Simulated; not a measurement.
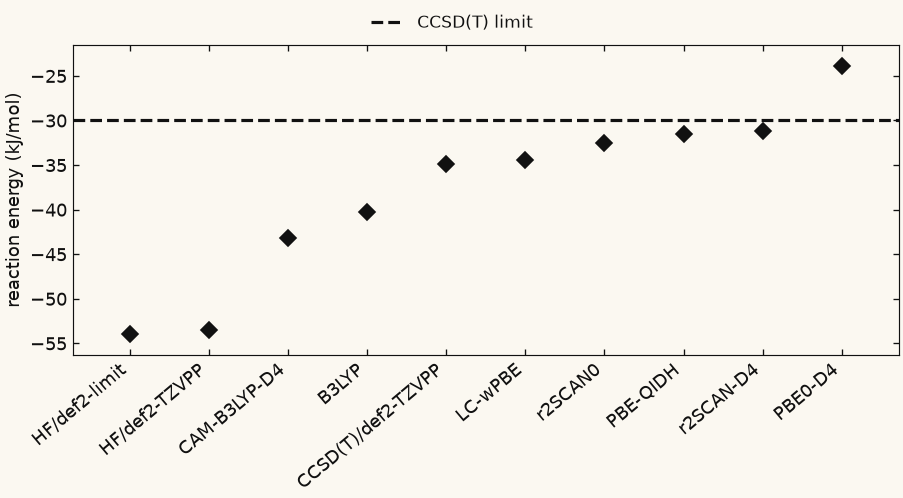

Electronic reaction energy of SiPH₅O (OP[SiH3]) + H₂O (O) → PH₃O₂ (OPO) + SiH₄ ([SiH4]) (SMILES in brackets) at several levels (functionals in def2-TZVPP unless a basis is named), isolated molecules at PBE0-D4 triple-zeta geometries, minima by their frequencies, no zero-point or thermal terms. The line is frozen-core CCSD(T) at the basis limit (MP2 extrapolated from triple and quadruple zeta, plus CCSD(T) less MP2 in a smaller set). PBE-QIDH holds a correlation term that converges slowly with the basis, so part of the distance to the limit is basis error. No dispersion term is added to B3LYP, LC-wPBE, r2SCAN0 and PBE-QIDH. The distance of CCSD(T)/def2-TZVPP to the limit includes basis error. The limit lies 5.0 kJ/mol from CCSD(T)/def2-TZVPP, so the line itself is uncertain by a part of that.

**Which level comes closest to the line (CCSD(T) limit), and which misses most?**

Closest r2SCAN-D4 (−31.2 kJ/mol), against −30.0 kJ/mol; farthest HF/def2-limit (−53.9 kJ/mol).

**Give the values.**

```
             level  kJ/mol  less CCSD(T) limit
     HF/def2-limit   −53.9               −24.0
     HF/def2-TZVPP   −53.5               −23.5
      CAM-B3LYP-D4   −43.2               −13.3
             B3LYP   −40.3               −10.3
CCSD(T)/def2-TZVPP   −34.9                −5.0
           LC-wPBE   −34.4                −4.4
           r2SCAN0   −32.5                −2.6
          PBE-QIDH   −31.6                −1.6
         r2SCAN-D4   −31.2                −1.3
           PBE0-D4   −23.9                 6.0
     CCSD(T) limit   −30.0                 0.0
```
